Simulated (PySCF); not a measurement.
**[BPH4]− (SMILES [BH2-]P) at 6 levels**

Aim: a comparison of 6 runs (USVWN5/STO-6G, UMP2/STO-6G, NEVPT2(3,3)/STO-6G, UCCSDT/STO-6G, UCISD/STO-6G, FCI/STO-6G) of [BPH4]−. The job is set up through a Python script.

Program for the calculation: PySCF 2.14.0.

6 further runs of the same task are left out: 6 set aside as unsound or not needed.

### 1 Starting point

[BPH4]− has 6 atoms, charge -1, and is taken as a doublet. As SMILES, `[BH2-]P`. The P2–H5 distance was set to 4.031 Å, away from the relaxed value. At this shape a bond of the SMILES string is far longer than usual.

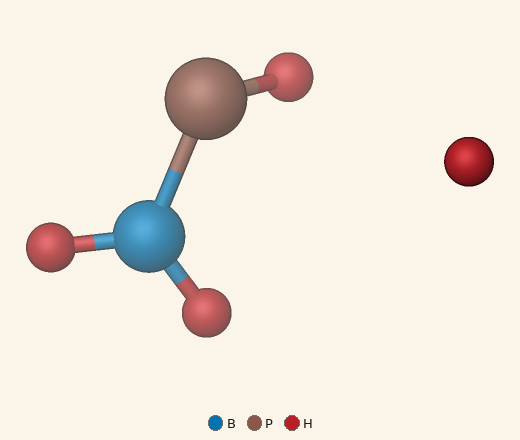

The structure, seen from a chosen angle (boron blue, phosphorus brown, hydrogen red).

### 2 A single-point energy at USVWN5/STO-6G (run 1)

Input file run.py:

```python
from pyscf import gto, dft

mol = gto.Mole()
mol.atom = [
    ('B', (1.888018, -2.154126, 1.280752)),
    ('P', (2.424188, -0.390246, 1.274472)),
    ('H', (0.754868, -2.476276, 1.481492)),
    ('H', (2.717208, -2.983026, 1.077872)),
    ('H', (-0.421990, 1.553630, -0.816460)),
    ('H', (1.786148, 0.201864, 2.422722)),
]
mol.max_memory = 1860
mol.basis = 'sto-6g'
mol.charge = -1
mol.spin = 1
mol.verbose = 3
mol.build()

ks = dft.UKS(mol, xc='svwn')
ks.conv_tol = 1e-10
ks.grids.level = 5
ks.kernel()
if not ks.converged:
    ks = ks.newton().run(ks.mo_coeff, ks.mo_occ)

etot = ks.e_tot
print(f'total energy: {etot:.8f} hartree')
```

Run with:

```sh
$ OMP_NUM_THREADS=1 python run.py
```

The program printed:

```text
WARN: HOMO 0.290096226439909 >= LUMO 0.290563026330893

SCF not converged.
SCF energy = -365.375495775599 after 50 cycles  <S^2> = 0.75013862  2S+1 = 2.0001386
converged SCF energy = -365.375495823497  <S^2> = 0.75013843  2S+1 = 2.0001384
total energy: -365.37549582 hartree
```

It took 12 s on 1 thread of Intel Xeon Platinum 8375C at 2.90GHz (Ice Lake), shared host; peak memory 0.16 GiB.

### 3 A single-point energy at UMP2/STO-6G (run 2)

Input file input.py:

```python
from pyscf import gto, scf, mp

mol = gto.M(
    atom='''
B      1.888018    -2.154126     1.280752
P      2.424188    -0.390246     1.274472
H      0.754868    -2.476276     1.481492
H      2.717208    -2.983026     1.077872
H     -0.421990     1.553630    -0.816460
H      1.786148     0.201864     2.422722
''',
    verbose=3,
    spin=1,
    charge=-1,
    max_memory=1860,
    basis='sto-6g',
)

mf = scf.UHF(mol)
mf.conv_tol = 1e-10
mf.kernel()
if not mf.converged:
    mf = mf.newton().run(mf.mo_coeff, mf.mo_occ)

pt = mp.MP2(mf, frozen=6).run()
e_tot = pt.e_tot
print('E = %.10f Eh' % e_tot)
```

Run with:

```sh
$ OMP_NUM_THREADS=1 python input.py
```

The program printed:

```text
converged SCF energy = -366.165106152468  <S^2> = 1.4263788  2S+1 = 2.589501
E(UMP2) = -366.227562405582  E_corr = -0.0624562531136538
E(SCS-UMP2) = -366.234211659696  E_corr = -0.0691055072284667
E = -366.2275624056 Eh
```

Run time: 0.97 s. Hardware: 1 thread of Intel Xeon Platinum 8375C at 2.90GHz (Ice Lake), shared host; peak memory 0.12 GiB.

Runs 3 to 5 aren't shown in full; the table further down has their settings and results.

### 4 A single-point energy at FCI/STO-6G (run 6)

Input file run.py:

```python
from pyscf import gto, mcscf

molecule = gto.M(
    atom='''
B    1.888018  -2.154126   1.280752
P    2.424188  -0.390246   1.274472
H    0.754868  -2.476276   1.481492
H    2.717208  -2.983026   1.077872
H   -0.421990   1.553630  -0.816460
H    1.786148   0.201864   2.422722
''',
    charge=-1,
    verbose=3,
    max_memory=1860,
    spin=1,
    basis='sto-6g',
)

calc0 = molecule.ROHF()
calc0.conv_tol = 1e-10
calc0.kernel()
if not calc0.converged:
    calc0 = calc0.newton().run(calc0.mo_coeff, calc0.mo_occ)

cas = mcscf.CASCI(calc0, calc0.mo_coeff.shape[-1] - 6, (molecule.nelec[0] - 6, molecule.nelec[1] - 6))  # full CI above the frozen core
cas.fix_spin_(ss=0.75)
cas.kernel()
energy = cas.e_tot
print('Final energy', energy)
```

Run with:

```sh
$ OMP_NUM_THREADS=1 python run.py
```

The program printed:

```text
SCF not converged.
SCF energy = -366.145522059625
converged SCF energy = -366.151486173553
CASCI E = -366.278951756870  E(CI) = -24.2739982064755  S^2 = 0.7500000
Final energy -366.27895175686996
```

It took 11 s on 1 thread of Intel Xeon Platinum 8375C at 2.90GHz (Ice Lake), shared host; peak memory 0.28 GiB.

### 5 All runs side by side

| run | level | integration grid | frozen core orbitals | energy (Eh) | HOMO energy (eV) | LUMO energy (eV) | ⟨S²⟩ | wall time |
| --- | --- | --- | --- | --- | --- | --- | --- | --- |
| 1 | USVWN5/STO-6G | 5 | – | -365.375496 | 5.67 | 5.84 | 0.750 | 12 s |
| 2 | UMP2/STO-6G | – | 6 | -366.227562 | 3.39 | 11.31 | 1.426 | 0.97 s |
| 3 | NEVPT2(3,3)/STO-6G | – | – | -366.254885 | – | – | – | 1.4 s |
| 4 | UCCSDT/STO-6G | – | 6 | -366.278840 | 3.39 | 11.31 | 1.426 | 2.8 s |
| 5 | UCISD/STO-6G | – | 6 | -366.259889 | 3.39 | 11.31 | 1.426 | 0.86 s |
| 6 | FCI/STO-6G | – | 6 | -366.278952 | – | – | – | 11 s |

### 6 What came out

| quantity | value |
| --- | --- |
| run 6: total energy | -366.27895 Eh |
| run 6: correlation energy (6 core orbitals frozen) | -127.5 mEh |

**Reading.** Against full CI in this basis: UMP2 +51.4 mEh; UCCSDT +0.1 mEh; UCISD +19.1 mEh. In runs 1, 2, 3, 4, 5, 6 the HOMO lies above zero, so the outermost electron may be held by the basis alone. In runs 1, 2, 3, 4, 5, 6 the basis is minimal, so the values are rough. Spin contamination of the reference: run 2 ⟨S²⟩ = 1.43, run 4 ⟨S²⟩ = 1.43, run 5 ⟨S²⟩ = 1.43. Where it is this large, the reference is a mixture of spin states, and values that rest on it are in doubt. All runs together took 29 s, the longest 12 s.
